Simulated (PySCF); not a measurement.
C$_{3}$H$_{6}$O, SMILES `CC(C)=O`.

Method: CAM-B3LYP/cc-pVDZ; geometry: GFN2-xTB; program: PySCF. No frequency check shows the geometry to be a minimum. Without diffuse functions Rydberg states are missing, so the states' numbers hold for this basis only.

Input script:

```python
import numpy as np
from pyscf import gto, scf, dft, tdscf
from pyscf.scf import atom_ks, atom_hf
from scipy.linalg import block_diag

def solve(mol, dm0=None, hcore=None):
    mf = (dft.UKS if mol.spin else dft.RKS)(mol, xc='camb3lyp')
    mf.grids.level = 3
    mf = mf.density_fit(auxbasis='def2-universal-jkfit')
    mf.conv_tol, mf.max_cycle = 1e-8, 80
    if hcore is not None:
        mf.get_hcore = lambda *args: hcore
    mf.kernel(dm0)
    if not mf.converged:
        mf = mf.newton().run(mf.mo_coeff, mf.mo_occ, max_cycle=30)
    assert mf.converged, 'SCF not converged'
    return mf

mol = gto.M(atom='''
C      1.26783     0.62036    -0.00011
C      0.00005    -0.19819     0.00001
C     -1.26862     0.61897     0.00017
O      0.00111    -1.40165    -0.00007
H      1.29411     1.25897     0.88002
H      1.29323     1.25970    -0.88020
H      2.13658    -0.03224     0.00059
H     -1.29608     1.25690     0.88031
H     -1.29560     1.25763    -0.87991
H     -2.13666    -0.03457    -0.00060
''', basis='cc-pvdz', charge=0, spin=0, verbose=4)
mf = solve(mol)
td = mf.TDDFT()
td.nstates, td.singlet, td.conv_tol = 5, False, 1e-5
td.kernel()
td.analyze()
x, y = np.array([p[0] for p in td.xy]), np.array([p[1] + 0 * p[0] for p in td.xy])
f, mu = np.zeros(len(td.e)), np.zeros((len(td.e), 3))
nto = [td.get_nto(state=i + 1, verbose=4) for i in range(len(td.e))]
# spherically averaged free atoms, for the promolecule
atm = atom_ks.get_atm_nrks(mol, xc='camb3lyp')
pro = block_diag(*[(atm[a[0]][2] * atm[a[0]][3]) @ atm[a[0]][2].T for a in mol._atom])
np.savez('result.npz', e=td.e, f=f, ok=td.converged, w=[n[0] for n in nto], nto=[n[1] for n in nto], x=x, y=y, c=mf.mo_coeff, occ=mf.mo_occ, eps=mf.mo_energy, pro=pro, mu=mu)
```

Run with:

```sh
OMP_NUM_THREADS=1 python input.py
```

The run took 3.9 min on 1 thread of Intel(R) Xeon(R) Platinum 8259CL CPU @ 2.50GHz (Skylake/Cascade Lake), with other jobs on the host, peak memory 0.6 GiB.

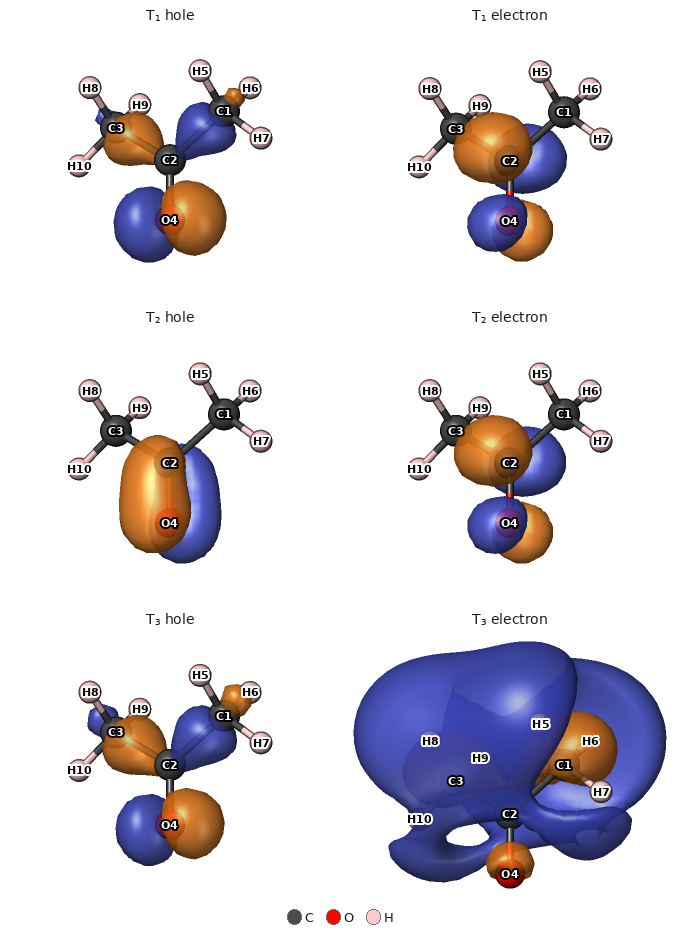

Leading natural transition orbitals (full linear response triplet states).

> Give the energy and character of each state.

By state:
- T₁: 3.85 eV (322 nm), spin-forbidden from the singlet ground state, n → π*; the leading pair carries 100 %; hole on O4 (66 %), C2 (11 %) and C1 and C3 (9 % each), electron on C2 (43 %), O4 (34 %) and C1 and C3 (6 % each); their centroids lie 0.5 Å apart.
- T₂: 5.72 eV (217 nm), spin-forbidden from the singlet ground state, π → π*; the leading pair carries 100 %; hole on O4 (62 %) and C2 (26 %), electron on C2 (44 %), O4 (35 %) and C1 and C3 (6 % each); their centroids lie 0.5 Å apart.
- T₃: 7.66 eV (162 nm), spin-forbidden from the singlet ground state, partly diffuse acceptor orbital, which a basis without diffuse functions describes poorly; the leading pair carries 99 %; hole on O4 (55 %), C2 (13 %) and C1 and C3 (12 % each), electron on C1 and C3 (14 % each), H5, H6, H8 and H9 (13 % each) and C2 (7 %) (atom shares of so diffuse an orbital are rough); their centroids lie 1.7 Å apart.
